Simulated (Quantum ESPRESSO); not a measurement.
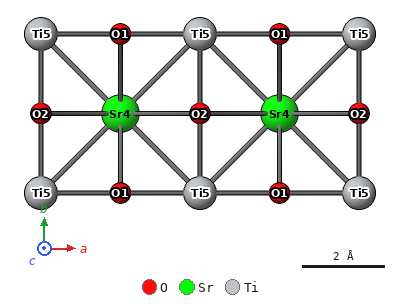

Starting structure of crystalline SrTiO3 (a generated structure, set up in Pm-3m). Style: ball-and-stick. Shown: the cell of the calculation, repeated 2 × 1 × 1 with one cell outlined, along the c axis.

The run lets cell and atoms move.

Computed with Kohn-Sham DFT of a periodic cell, PBEsol, PseudoDojo 0.4.1 SR PBEsol standard (Quantum ESPRESSO 7.5).

Input
```
&CONTROL
  calculation = 'vc-relax'
  prefix = 'pwscf'
  outdir = './tmp'
  pseudo_dir = './pseudo'
  tprnfor = .true.
  tstress = .true.
  disk_io = 'low'
  nstep = 40
  forc_conv_thr = 0.0004
  etot_conv_thr = 1d-05
/
&SYSTEM
  ibrav = 0
  nat = 5
  ntyp = 3
  ecutwfc = 84
  nbnd = 28
  occupations = 'fixed'
/
&ELECTRONS
  conv_thr = 1d-09
  electron_maxstep = 120
  mixing_beta = 0.5
/
&IONS
  ion_dynamics = 'bfgs'
/
&CELL
  cell_dynamics = 'bfgs'
  press = 0
  press_conv_thr = 0.3
/
ATOMIC_SPECIES
O     15.9990 O.upf
Sr    87.6200 Sr.upf
Ti    47.8670 Ti.upf
CELL_PARAMETERS angstrom
   3.9050000000    0.0000000000    0.0000000000
   0.0000000000    3.9050000000    0.0000000000
   0.0000000000    0.0000000000    3.9050000000
ATOMIC_POSITIONS crystal
O      0.5000000000    0.0000000000    0.0000000000
O      0.0000000000    0.5000000000    0.0000000000
O      0.0000000000    0.0000000000    0.5000000000
Sr     0.5000000000    0.5000000000    0.5000000000
Ti     0.0000000000    0.0000000000    0.0000000000
K_POINTS automatic
9 9 9 0 0 0
```

Launched with:
```bash
OMP_NUM_THREADS=1 pw.x -in pw.in > pw.out
```

Where does the relaxation end?

Answer. No atom moves by more than 0.005 Å relative to the cell. The volume changes by −1.3 %, with a = b = c 3.905 → 3.888 Å (−0.4 %). Among the contacts that change: Sr4–Ti5 3.382 → 3.367 Å, O1–Sr4 2.761 → 2.749 Å, O1–Ti5 1.952 → 1.944 Å. The space group stays Pm-3m (No. 221). Over 2 geometry steps the energy falls by 5.8 meV per cell of the calculation. All forces vanish by symmetry, so only the cell relaxes. The pressure goes from −2.38 to 0.01 GPa.

Step by step:

```csv
step,"E − E(0), meV/atom","pressure, GPa","volume, Å³/atom"
0,0.00,-2.38,11.909
1,-1.15,-0.18,11.766
2,-1.16,0.01,11.755
```

Timing: the PBEsol cell relaxation behind this (5 atoms in its input) took 4.1 min (wall time) on one thread of Intel Xeon Platinum 8375C (Ice Lake). The host was shared with other jobs, which can slow a run.
